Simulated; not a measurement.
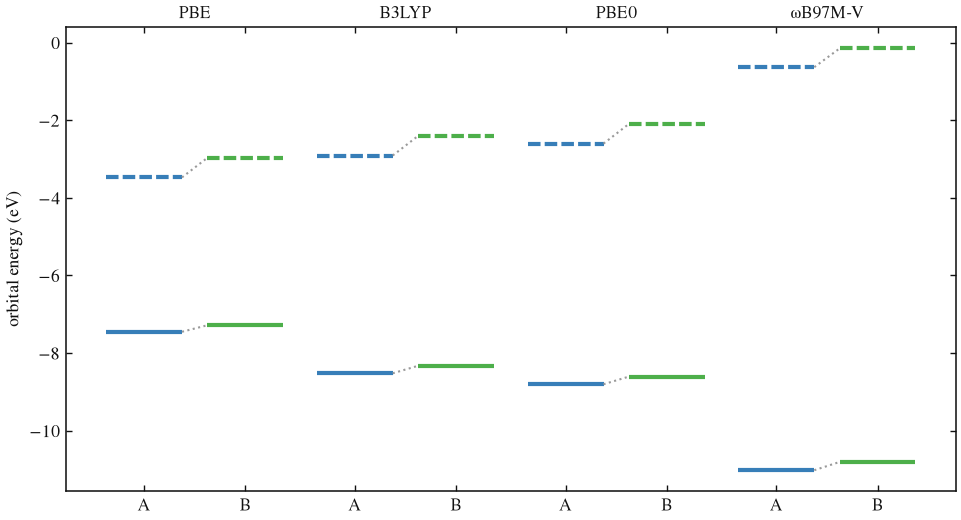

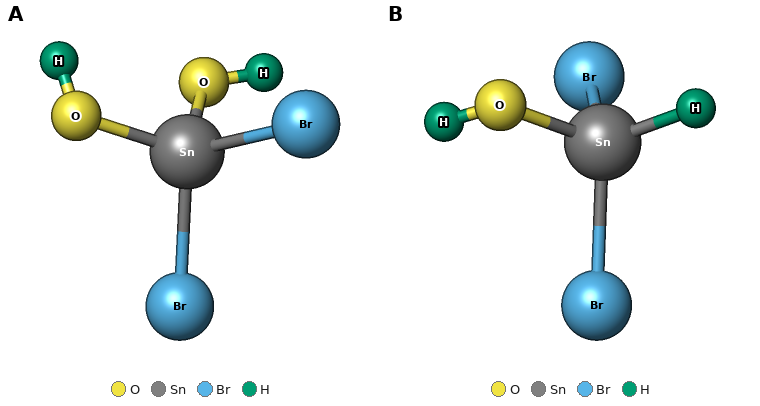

One change: A, SnH₂O₂Br₂ (SMILES [OH][Sn]([OH])([Br])[Br]), becomes B, SnH₂OBr₂ (SMILES [OH][SnH]([Br])[Br]). OH on Sn is replaced by H. HOMO (solid) and LUMO (dashed) computed in def2-TZVPP at PBE0-D4/def2-TZVP geometries, both minima by their frequencies, gas phase.

What does the change do to HOMO and LUMO?

Answer. PBE: the HOMO rises by 0.17 eV, the LUMO rises by 0.50 eV, and the separation goes from 3.98 to 4.31 eV. B3LYP: the HOMO rises by 0.19 eV, the LUMO rises by 0.51 eV, and the separation goes from 5.61 to 5.92 eV. PBE0: the HOMO rises by 0.20 eV, the LUMO rises by 0.51 eV, and the separation goes from 6.20 to 6.51 eV. ωB97M-V: the HOMO rises by 0.21 eV, the LUMO rises by 0.48 eV, and the separation goes from 10.39 to 10.66 eV.

Do the functionals agree on the effect?

Answer. They agree on the direction for both levels; the HOMO shift lies between 0.17 and 0.21 eV and the LUMO shift between 0.48 and 0.51 eV, while the separations themselves differ by up to 6.4 eV between functionals.

Caveats: core potentials past krypton; spin-orbit coupling is left out, and with Sn it can shift these values.
